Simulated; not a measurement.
# CH3BrGe: geometry optimisation

The task: find the minimum of CH3BrGe nearest to the start.

The runs use an electronic-structure code; RKS PBE0-D4/def2-SVP.

### Step 1. The starting structure

SMILES `[CH3][Ge][Br]`, 6 atoms, charge 0, spin multiplicity 1.

Atoms are counted from 1 here; the program's logs count them from 0.

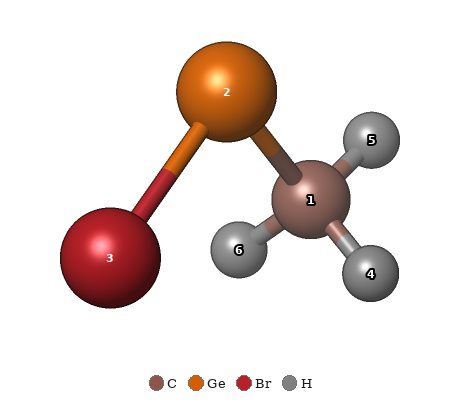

The starting geometry (carbon brown, germanium orange, bromine red, hydrogen grey); atoms are numbered from 1 in the order of the file.

As a file:

```xyz
6
charge 0, multiplicity 1
C    -0.4320    0.4021   -0.2758
Ge    0.1793   -0.3637    1.4787
Br    1.9141   -1.7442    0.6090
H     0.4010    0.9553   -0.7600
H    -1.2861    1.0933   -0.1233
H    -0.7342   -0.4068   -0.9748
```

### Step 2. Relaxation

input.yaml reads:

```yaml
crystal:
  periodic: [false, false, false]
  atoms:
    - { symbol: C, position_ang: [-0.431995, 0.402118, -0.275842] }
    - { symbol: Ge, position_ang: [0.17929, -0.363697, 1.478694] }
    - { symbol: Br, position_ang: [1.914097, -1.744247, 0.608997] }
    - { symbol: H, position_ang: [0.401033, 0.955292, -0.759963] }
    - { symbol: H, position_ang: [-1.286146, 1.093318, -0.123285] }
    - { symbol: H, position_ang: [-0.734179, -0.406783, -0.974801] }
basis:
  gaussian: { orbitals: def2-SVP }
hamiltonian:
  xc: pbe0
  dispersion: d4
output:
  forces: true
relax:
  f_tol: 0.003
  max_steps: 120
```

On the command line:

```sh
> dft run input.yaml --threads 1 --pin off --max-ram 2560MiB --backend cpu --events-out ev --progress --plain --runs-dir out
```

The log of the run:

```text
Warning: RAYON_NUM_THREADS=1 ignored (pool sized by the plan → 1); use --threads N
The last accepted step is kept in <dir> (removed where the run ends without a failure and the disk answers)
Engine: dft, aarch64-unknown-linux-gnu
Functional definition: PBE0
  parameter a = 0.25
  parameter kappa = 0.804
  parameter beta = 0.06672455060314922
  exchange = (1 - a)*pbe_x(kappa = kappa, mu = beta*pi^2/3) + a*exact_x
  correlation = pbe_c(beta = beta)
987 factors; integrals over basis functions are off by at most 3.0e-4 eV
mean field evaluation 1: about -127613.4450 eV, gradient 4.4e1 eV
mean field evaluation 2: about -127609.3070 eV, gradient 5.6e1 eV
mean field evaluation 4: about -127618.3290 eV, gradient 1.5e0 eV
mean field evaluation 8: about -127618.3403 eV, gradient 3.9e-2 eV
mean field -127618.34031942 eV, -4689.8875039206 hartree, gradient 1.0e-5 eV, S^2 0.000000; 0 other end points of the search recorded, 0 dependent functions left out
the calculation of the forces begins
reference -127618.34034265 eV, -4689.8875047746 hartree; 38, 38 occupied and 55, 55 virtual orbitals, 987 factors
relax step   1: F+E_penalty+E_count = -127618.45019310 eV  Δ(F+E_penalty+E_count) = +0.000e0 eV  max|allowed force component| = 3.356e-1 eV/Å  Δτ_max = 0.0000 Å  (26 SCF iters, accepted)
these checks for a lower state are left out or cut short: starts, cluster_reference, orbital_swaps, neighbouring_geometries, increment
987 factors; integrals over basis functions are off by at most 3.3e-4 eV
mean field evaluation 16: about -127618.3376 eV, gradient 1.8e0 eV
mean field -127618.34849527 eV, -4689.8878043777 hartree, gradient 4.3e-5 eV, S^2 0.000000; 0 other end points of the search recorded, 0 dependent functions left out
the calculation of the forces begins
reference -127618.34851832 eV, -4689.8878052248 hartree; 38, 38 occupied and 55, 55 virtual orbitals, 987 factors
relax step   2: F+E_penalty+E_count = -127618.45930935 eV  Δ(F+E_penalty+E_count) = -9.116e-3 eV  max|allowed force component| = 1.033e-1 eV/Å  Δτ_max = 0.0560 Å  (25 SCF iters, accepted)
these checks for a lower state are left out or cut short: starts, cluster_reference, orbital_swaps, neighbouring_geometries, increment
987 factors; integrals over basis functions are off by at most 3.3e-4 eV
mean field -127618.34977814 eV, -4689.8878515224 hartree, gradient 4.1e-5 eV, S^2 0.000000; 0 other end points of the search recorded, 0 dependent functions left out
the calculation of the forces begins
reference -127618.34980125 eV, -4689.8878523715 hartree; 38, 38 occupied and 55, 55 virtual orbitals, 987 factors
relax step   3: F+E_penalty+E_count = -127618.46038562 eV  Δ(F+E_penalty+E_count) = -1.076e-3 eV  max|allowed force component| = 3.457e-2 eV/Å  Δτ_max = 0.0142 Å  (26 SCF iters, accepted)
these checks for a lower state are left out or cut short: starts, cluster_reference, orbital_swaps, neighbouring_geometries, increment
987 factors; integrals over basis functions are off by at most 3.3e-4 eV
mean field -127618.34987627 eV, -4689.8878551287 hartree, gradient 7.2e-5 eV, S^2 0.000000; 0 other end points of the search recorded, 0 dependent functions left out
the calculation of the forces begins
reference -127618.34989937 eV, -4689.8878559775 hartree; 38, 38 occupied and 55, 55 virtual orbitals, 987 factors
relax step   4: F+E_penalty+E_count = -127618.46051226 eV  Δ(F+E_penalty+E_count) = -1.266e-4 eV  max|allowed force component| = 8.162e-3 eV/Å  Δτ_max = 0.0031 Å  (20 SCF iters, accepted)
these checks for a lower state are left out or cut short: starts, cluster_reference, orbital_swaps, neighbouring_geometries, increment
987 factors; integrals over basis functions are off by at most 3.3e-4 eV
mean field evaluation 32: about -127618.3499 eV, gradient 9.1e-6 eV
mean field -127618.34988636 eV, -4689.8878554993 hartree, gradient 1.7e-5 eV, S^2 0.000000; 0 other end points of the search recorded, 0 dependent functions left out
the calculation of the forces begins
reference -127618.34990946 eV, -4689.8878563482 hartree; 38, 38 occupied and 55, 55 virtual orbitals, 987 factors
relax step   5: F+E_penalty+E_count = -127618.46052090 eV  Δ(F+E_penalty+E_count) = -8.636e-6 eV  max|allowed force component| = 2.613e-3 eV/Å  Δτ_max = 0.0010 Å  (21 SCF iters, accepted)
987 factors; integrals over basis functions are off by at most 3.3e-4 eV
mean field -127618.34988636 eV, -4689.8878554993 hartree, gradient 1.7e-5 eV, S^2 0.000000; 1 other end points of the search recorded, 0 dependent functions left out
the calculation of the forces begins
reference -127618.34990946 eV, -4689.8878563482 hartree; 38, 38 occupied and 55, 55 virtual orbitals, 987 factors
Total energy: -127618.46054399 eV, -4689.8919220924 hartree
Atom 0 at    -0.427446     0.398527    -0.268547 Å, force     0.002409    -0.000756     0.001832 eV/Å
Atom 1 at     0.172694    -0.358015     1.468855 Å, force    -0.000649    -0.000460    -0.002613 eV/Å
Atom 2 at     1.887553    -1.718750     0.586563 Å, force     0.000076     0.000580     0.000938 eV/Å
Atom 3 at     0.405880     0.941228    -0.746141 Å, force    -0.000630    -0.000360    -0.000736 eV/Å
Atom 4 at    -1.276607     1.085830    -0.131164 Å, force    -0.000564     0.000639     0.000394 eV/Å
Atom 5 at    -0.719974    -0.412820    -0.955766 Å, force    -0.000643     0.000356     0.000185 eV/Å
Dipole moment:    -0.343601     0.303106    -0.040060 e Å
```

Wall time 24 s (1 thread of Arm Neoverse V1, shared host); peak memory 0.21 GiB.

The steps of the relaxation:

```csv
step,energy from step 1 (eV),largest force component (eV/Å)
1,0.0000,0.3356
2,-0.0091,0.1033
3,-0.0102,0.0346
4,-0.0103,0.0082
5,-0.0103,0.0026
```

Bond lengths before and after, largest changes first:

```csv
bond,before (Å),after (Å),change (Å)
C1–Ge2,2.010,1.988,-0.022
Ge2–Br3,2.382,2.360,-0.021
C1–H5,1.109,1.101,-0.008
C1–H6,1.111,1.103,-0.008
C1–H4,1.111,1.103,-0.008
```

### Step 3. Results

```
             quantity      value
        energy gained  0.0103 eV
root mean square move    0.024 Å
        dipole moment     2.21 D
```

**Reading.** Bond lengths: C1–Ge2 1.988 Å, C1–H4 1.103 Å, C1–H5 1.101 Å, C1–H6 1.103 Å, Ge2–Br3 2.360 Å. Angles: Ge2–C1–H4 109.7°, Ge2–C1–H5 111.2°, Ge2–C1–H6 110.2°, H4–C1–H5 109.2°, H4–C1–H6 107.0°, H5–C1–H6 109.4°, C1–Ge2–Br3 96.4°. No frequencies were computed here.
